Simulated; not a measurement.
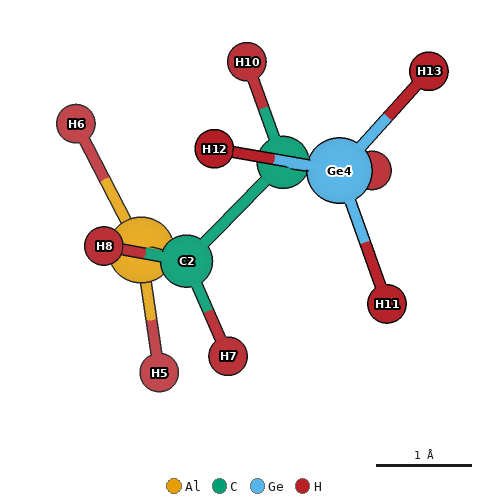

This is the input geometry for a relaxation of C2H9AlGe (coarse preliminary run). Style: ball-and-stick. Shown from a free direction.

The start comes from a force field.

Level of theory: RKS PBE-D4/def2-SVP.

Input file:
```yaml
crystal:
  periodic: [false, false, false]
  atoms:
    - {symbol: Al, position_ang: [-1.130900, 2.127600, -0.594100]}
    - {symbol: C, position_ang: [-0.713200, 0.230900, -0.456100]}
    - {symbol: C, position_ang: [0.519600, 0.036700, 0.363100]}
    - {symbol: Ge, position_ang: [1.056300, -1.850600, 0.501900]}
    - {symbol: H, position_ang: [-1.244500, 2.860100, -2.059500]}
    - {symbol: H, position_ang: [-1.474200, 3.039400, 0.711200]}
    - {symbol: H, position_ang: [-0.529200, -0.164300, -1.476000]}
    - {symbol: H, position_ang: [-1.525600, -0.277000, 0.012000]}
    - {symbol: H, position_ang: [1.413400, 0.577400, -0.053600]}
    - {symbol: H, position_ang: [0.403300, 0.434700, 1.426400]}
    - {symbol: H, position_ang: [1.204400, -2.432600, -0.895200]}
    - {symbol: H, position_ang: [-0.176300, -2.602500, 1.196100]}
    - {symbol: H, position_ang: [2.217400, -2.014600, 1.338500]}
basis:
  gaussian: {orbitals: def2-SVP}
hamiltonian: {xc: pbe, dispersion: d4}
relax: {f_tol: 0.03, max_steps: 200}
```

**Where does the relaxation end?**

H5 moves most after the best rigid fit: 1.10 Å. Largest moves by element: H 1.10 Å, C 0.17 Å, Al 0.12 Å, Ge 0.10 Å. Some distances before and after: Ge4–H13 1.440 → 1.556 Å, C2–H8 1.066 → 1.117 Å, C2–C3 1.493 → 1.539 Å, Ge4–H12 1.602 → 1.556 Å. Bond angles that change, for instance: H7–C2–H8 111.1° → 103.3°, Al1–C2–C3 110.0° → 116.9°, H11–Ge4–H13 114.3° → 108.8°. Among other motions, groups turn about Al1–C2 by about 50°. After 17 accepted moves (18 points after the start) the energy has fallen by 0.328 eV. Largest force component: 2.5 eV/Å at the start, 0.024 eV/Å at the end. The line search rejected the trial step at point 17 of the run, counted from 0. The forces were under the threshold at step 4 (counted from 0), but the run went on from there.

History of the run:

```
step  E − E(0), eV  largest force component, eV/Å      note
   0        0.0000                         2.5290          
   1       -0.2782                         0.6408          
   2       -0.3082                         0.1265          
   3       -0.3100                         0.2117          
   4       -0.3120                         0.0259          
   5       -0.3127                         0.0598          
   6       -0.3132                         0.1314          
   7       -0.3135                         0.1114          
   8       -0.3170                         0.0392          
   9       -0.3194                         0.1112          
  10       -0.3208                         0.1431          
  11       -0.3230                         0.0927          
  12       -0.3243                         0.0790          
  13       -0.3250                         0.1263          
  14       -0.3259                         0.1134          
  15       -0.3273                         0.0281          
  16       -0.3278                         0.0249          
  17       -0.3275                         0.0873  rejected
  18       -0.3284                         0.0241
```

Final geometry:

```xyz
13

Al   -1.2080    2.2092   -0.6459
C    -0.5980    0.3294   -0.5354
C     0.5349    0.0230    0.4610
Ge    0.9968   -1.8999    0.5609
H    -2.2820    2.6368   -1.7610
H    -0.6514    3.3092    0.3860
H    -0.3265   -0.0017   -1.5653
H    -1.5069   -0.2763   -0.3014
H     1.4633    0.5736    0.1987
H     0.2728    0.3532    1.4888
H     1.4225   -2.4102   -0.8457
H    -0.2526   -2.7105    1.0109
H     2.1555   -2.1706    1.5631
```

The end point in the same view:

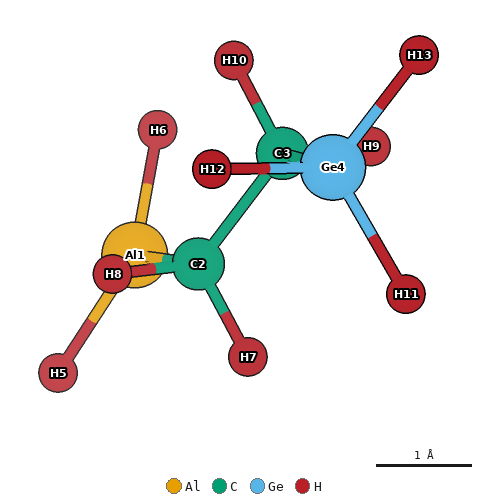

Run time: a run of the calculation behind this (13 atoms in its input) took 31 s (wall time) on 4 threads of Arm Neoverse V1. Command: `dft run in.yaml --threads 4 --pin off --events-out ev --progress --plain --max-ram 10444MiB`. The host was shared, so the time is rough. The program was a development build.
